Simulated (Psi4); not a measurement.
# C4H2 (1,3-butadiyne): levels of theory compared

We compute a comparison of 3 runs (BLYP/aug-cc-pVDZ, TPSS/aug-cc-pVDZ, revPBE/aug-cc-pVDZ) of C4H2 (1,3-butadiyne). 

Program for the calculation: Psi4 1.11.

## 1. The molecule

The species is C4H2 (6 atoms), meant as a singlet with charge 0. SMILES: `C#CC#C`. One bond was lengthened or shortened from a relaxed shape.

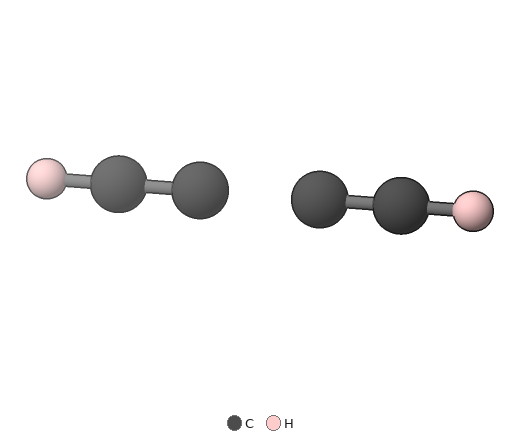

Viewed from a chosen angle; carbon dark grey, hydrogen pink.

## 2. Energy and gradient at BLYP/aug-cc-pVDZ (run 1)

File c4h2.inp:

```
memory 1.6 GB

molecule m {
  C      1.726976    -1.341271     0.699359
  C      0.820806    -0.637611     0.332379
  C     -0.513080     0.398350    -0.207780
  C     -1.419150     1.102170    -0.574710
  H      2.527726    -1.963011     1.023619
  H     -2.219770     1.724120    -0.898890
  symmetry c1
}

set globals {
  basis aug-cc-pVDZ
  puream true
  e_convergence 1e-09
  d_convergence 1e-08
  scf_type pk
  dft_radial_points 99
  dft_spherical_points 590
}

result, w = gradient('blyp', return_wfn=True)
oeprop(w, 'DIPOLE', 'MULLIKEN_CHARGES', 'LOWDIN_CHARGES')
```

Command:

```console
$ psi4 -i c4h2.inp -o c4h2.out -n 1
```

c4h2.out:

```text
[...]
  Running in c1 symmetry.
[...]
  Nuclear repulsion =   71.353988586249386
[...]
  Multiplicity = 1
[...]
  Nalpha       = 13
  Nbeta        = 13
[...]
    Number of basis functions: 110
[...]
   @RKS iter   1:  -152.94478769587607   -5.27571e-01   7.59667e-03 DIIS/ADIIS
[...]
   @RKS iter  11:  -153.37783684851405   -5.28644e-12   9.11680e-09 DIIS
[...]
    Orbital Energies [Eh]
    ---------------------
    Doubly Occupied:
       1A     -9.990299     2A     -9.990293     3A     -9.954394
       4A     -9.954367     5A     -0.705887     6A     -0.687721
       7A     -0.522056     8A     -0.492183     9A     -0.438887
      10A     -0.293270    11A     -0.293270    12A     -0.254704
      13A     -0.254704
[...]
  @RKS Final Energy:  -153.37783684851405
   => Energetics <=
    Nuclear Repulsion Energy =             71.3539885862493861
    One-Electron Energy =                -345.8679428942374443
    Two-Electron Energy =                 143.2422988537895208
    DFT Exchange-Correlation Energy =     -22.1061813943155094
    Empirical Dispersion Energy =           0.0000000000000000
    VV10 Nonlocal Energy =                  0.0000000000000000
    Total Energy =                       -153.3778368485140504
[...]
  -Total Gradient:
     Atom            X                  Y                   Z
    ------   -----------------  -----------------  -----------------
       1       -0.000001371117    -0.000000032407    -0.022447288849
       2       -0.000009900810    -0.000004805849     0.159087329523
       3        0.000014447918     0.000006225672    -0.159080920413
       4       -0.000004633454    -0.000001982039     0.022441244870
       5        0.000001452226     0.000000248987    -0.008421022471
       6        0.000000005024     0.000000345588     0.008420657340
[...]
```

Run time: 30 s. Hardware: 1 thread of Intel Xeon Platinum 8488C (Sapphire Rapids), shared host; peak memory 0.55 GiB.

## 3. Energy and forces at TPSS/aug-cc-pVDZ (run 2)

File c4h2.json:

```json
{
 "schema_name": "qcschema_input",
 "schema_version": 1,
 "molecule": {
  "schema_name": "qcschema_molecule",
  "schema_version": 2,
  "symbols": ["C", "C", "C", "C", "H", "H"],
  "geometry": [3.26351166, -2.53463485, 1.32159697, 1.55109854, -1.20491016, 0.62810528, -0.96958068, 0.7527724, -0.39264729, -2.68180483, 2.08279944, -1.0860445, 4.77670986, -3.70955317, 1.93435957, -4.19475736, 3.25811461, -1.69865592],
  "molecular_charge": 0,
  "molecular_multiplicity": 1,
  "fix_symmetry": "c1",
  "fix_com": true,
  "fix_orientation": true
 },
 "driver": "gradient",
 "model": {
  "method": "tpss",
  "basis": "aug-cc-pVDZ"
 },
 "keywords": {
  "puream": true,
  "e_convergence": 1e-09,
  "d_convergence": 1e-08,
  "scf_type": "pk",
  "dft_radial_points": 99,
  "dft_spherical_points": 590,
  "scf_properties": ["MAYER_INDICES", "WIBERG_LOWDIN_INDICES", "MULLIKEN_CHARGES"]
 }
}
```

Command:

```console
$ psi4 --qcschema c4h2.json -n 1 --memory 1600MB
```

stdout:

```text
[...]
  Running in c1 symmetry.
[...]
  Nuclear repulsion =   71.353988623639992
[...]
  Multiplicity = 1
[...]
  Nalpha       = 13
  Nbeta        = 13
[...]
    Number of basis functions: 110
[...]
   @RKS iter   1:  -153.09588045433202   -6.37711e-01   6.99165e-03 ADIIS/DIIS
[...]
   @RKS iter  11:  -153.45586683928514   -1.02318e-12   9.24493e-09 DIIS
[...]
    Orbital Energies [Eh]
    ---------------------
    Doubly Occupied:
       1A    -10.065283     2A    -10.065282     3A    -10.028813
       4A    -10.028801     5A     -0.728038     6A     -0.708603
       7A     -0.539047     8A     -0.506581     9A     -0.446711
      10A     -0.299888    11A     -0.299888    12A     -0.260665
      13A     -0.260665
[...]
  @RKS Final Energy:  -153.45586683928514
   => Energetics <=
    Nuclear Repulsion Energy =             71.3539886236399923
    One-Electron Energy =                -345.8957023648571294
    Two-Electron Energy =                 143.2824819283187594
    DFT Exchange-Correlation Energy =     -22.1966350263868009
    Empirical Dispersion Energy =           0.0000000000000000
    VV10 Nonlocal Energy =                  0.0000000000000000
    Total Energy =                       -153.4558668392851359
[...]
  -Total Gradient:
     Atom            X                  Y                   Z
    ------   -----------------  -----------------  -----------------
       1       -0.012756992201     0.009904102769    -0.005165877182
       2        0.117162090048    -0.090991884660     0.047445450325
       3       -0.117155568728     0.090990821531    -0.047442513100
       4        0.012749548224    -0.009905229698     0.005162206504
       5       -0.004460636156     0.003465933130    -0.001806645754
       6        0.004461559854    -0.003463741548     0.001807379781
[...]
```

The result, in JSON:

```text
{
 "driver": "gradient",
 "model": {
  "method": "tpss",
  "basis": "aug-cc-pVDZ"
 },
 "success": true,
 "return_result": [-0.012756992201498785, 0.009904102768863166, -0.005165877181782075, 0.11716209004809897, -0.09099188466020747, 0.04744545032522904, -0.11715556872763333, 0.09099082153059226, -0.04744251309999392, 0.012749548223827345, -0.009905229697522111, 0.005162206503801281, -0.0044606361562633395, 0.00346593313041918, -0.0018066457538091912, 0.004461559854056177, -0.003463741548092897, 0.001807379781496754],
 "properties": {
  "calcinfo_nbasis": 110,
  "calcinfo_nmo": 110,
  "calcinfo_nalpha": 13,
  "calcinfo_nbeta": 13,
  "calcinfo_natom": 6,
  "nuclear_repulsion_energy": 71.35398862363999,
  "return_energy": -153.45586683928514,
  "return_gradient": [-0.012756992201498785, 0.009904102768863166, -0.005165877181782075, 0.11716209004809897, -0.09099188466020747, 0.04744545032522904, -0.11715556872763333, 0.09099082153059226, -0.04744251309999392, 0.012749548223827345, -0.009905229697522111, 0.005162206503801281, -0.0044606361562633395, 0.00346593313041918, -0.0018066457538091912, 0.004461559854056177, -0.003463741548092897, 0.001807379781496754],
  "scf_one_electron_energy": -345.89570236485713,
  "scf_two_electron_energy": 143.28248192831876,
  "scf_xc_energy": -22.1966350263868,
  "scf_dipole_moment": [6.044345846767385e-05, 9.520124764783588e-05, 3.6053836341309875e-05],
  "scf_total_energy": -153.45586683928514,
  "scf_total_gradient": [-0.012756992201498785, 0.009904102768863166, -0.005165877181782075, 0.11716209004809897, -0.09099188466020747, 0.04744545032522904, -0.11715556872763333, 0.09099082153059226, -0.04744251309999392, 0.012749548223827345, -0.009905229697522111, 0.005162206503801281, -0.0044606361562633395, 0.00346593313041918, -0.0018066457538091912, 0.004461559854056177, -0.003463741548092897, 0.001807379781496754],
  "scf_iterations": 11
 }
}
```

Wall time 51 s (1 thread of Intel Xeon Platinum 8488C (Sapphire Rapids), shared host); peak memory 0.55 GiB.

## 4. A single-point energy at revPBE/aug-cc-pVDZ (run 3)

File c4h2.py:

```python
import psi4

psi4.set_memory('1600 MB')
psi4.set_num_threads(1)
psi4.set_output_file('psi4.out', False)

m = psi4.geometry("""
0 1
C      3.26351166    -2.53463485     1.32159697
C      1.55109854    -1.20491016     0.62810528
C     -0.96958068     0.75277240    -0.39264729
C     -2.68180483     2.08279944    -1.08604450
H      4.77670986    -3.70955317     1.93435957
H     -4.19475736     3.25811461    -1.69865592
units bohr
symmetry c1
no_reorient
no_com
""")

psi4.set_options({
    'puream': True,
    'e_convergence': 1e-09,
    'd_convergence': 1e-08,
    'scf_type': 'pk',
    'dft_radial_points': 99,
    'dft_spherical_points': 590,
})

result, w = psi4.energy("revpbe/aug-cc-pVDZ", return_wfn=True)
print('E =', round(result, 9))
for k, v in sorted(psi4.core.scalar_variables().items()):
    print(f'{k:45s} {v:18.10f}')
```

Command:

```console
$ python c4h2.py
```

psi4.out:

```text
[...]
  Running in c1 symmetry.
[...]
  Nuclear repulsion =   71.353988623639992
[...]
  Multiplicity = 1
[...]
  Nalpha       = 13
  Nbeta        = 13
[...]
    Number of basis functions: 110
[...]
   @RKS iter   1:  -153.00827865700330   -5.82903e-01   7.19515e-03 ADIIS/DIIS
[...]
   @RKS iter  11:  -153.39323777748527   -2.98428e-12   8.66065e-09 DIIS
[...]
  @RKS Final Energy:  -153.39323777748527
   => Energetics <=
    Nuclear Repulsion Energy =             71.3539886236399923
    One-Electron Energy =                -345.8604940075214245
    Two-Electron Energy =                 143.2356706747605983
    DFT Exchange-Correlation Energy =     -22.1224030683644521
    Empirical Dispersion Energy =           0.0000000000000000
    VV10 Nonlocal Energy =                  0.0000000000000000
    Total Energy =                       -153.3932377774852682
[...]
 Multipole Moments:
 ------------------------------------------------------------------------------------
     Multipole            Electronic (a.u.)      Nuclear  (a.u.)        Total (a.u.)
 ------------------------------------------------------------------------------------
 L = 1.  Multiply by 2.5417464519 to convert [e a0] to [Debye]
 Dipole X            :         -7.5612416            7.5613006            0.0000590
 Dipole Y            :          5.8753706           -5.8752776            0.0000930
 Dipole Z            :         -3.0617311            3.0617664            0.0000353
 Magnitude           :                                                    0.0001157
[...]
```

Standard output:

```text
E = -153.393237777
CURRENT ENERGY                                   -153.3932377775
CURRENT REFERENCE ENERGY                         -153.3932377775
DD SOLVATION ENERGY                                 0.0000000000
DFT FUNCTIONAL TOTAL ENERGY                      -153.3932377775
DFT TOTAL ENERGY                                 -153.3932377775
DFT VV10 ENERGY                                     0.0000000000
DFT XC ENERGY                                     -22.1224030684
GRID ELECTRONS ALPHA                               13.0000000513
GRID ELECTRONS BETA                                13.0000000513
GRID ELECTRONS TOTAL                               26.0000001026
NUCLEAR REPULSION ENERGY                           71.3539886236
ONE-ELECTRON ENERGY                              -345.8604940075
PCM POLARIZATION ENERGY                             0.0000000000
PE ENERGY                                           0.0000000000
SCF ITERATION ENERGY                             -153.3932377775
SCF ITERATIONS                                     11.0000000000
SCF TOTAL ENERGY                                 -153.3932377775
TWO-ELECTRON ENERGY                               143.2356706748
XC GRID RADIAL POINTS                              99.0000000000
XC GRID SPHERICAL POINTS                          590.0000000000
XC GRID TOTAL POINTS                           339645.0000000000
```

Run time: 21 s. Hardware: 1 thread of Intel Xeon Platinum 8488C (Sapphire Rapids), shared host; peak memory 0.55 GiB.

## 5. All runs side by side

```tsv
run	level	task	energy (Eh)	dipole moment (D)	HOMO energy (eV)	LUMO energy (eV)	wall time
1	BLYP/aug-cc-pVDZ	gradient	-153.377837	0.00	-6.93	-1.33	30 s
2	TPSS/aug-cc-pVDZ	gradient	-153.455867	0.00	-7.09	-1.19	51 s
3	revPBE/aug-cc-pVDZ	energy	-153.393238	0.00	-7.04	-1.35	21 s
```

## 6. Results

| quantity | value |
| --- | --- |
| run 3: total energy | -153.39324 Eh |
| run 3: dipole moment | 0.00 D |
| run 3: HOMO energy | -7.04 eV |
| run 3: LUMO energy | -1.35 eV |
| run 3: HOMO–LUMO gap | 5.69 eV |

The HOMO–LUMO gap runs from 5.60 eV (BLYP/aug-cc-pVDZ) to 5.90 eV (TPSS/aug-cc-pVDZ). Totals of different functionals can't be ranked against each other. All runs together took 1.7 min, the longest 51 s.
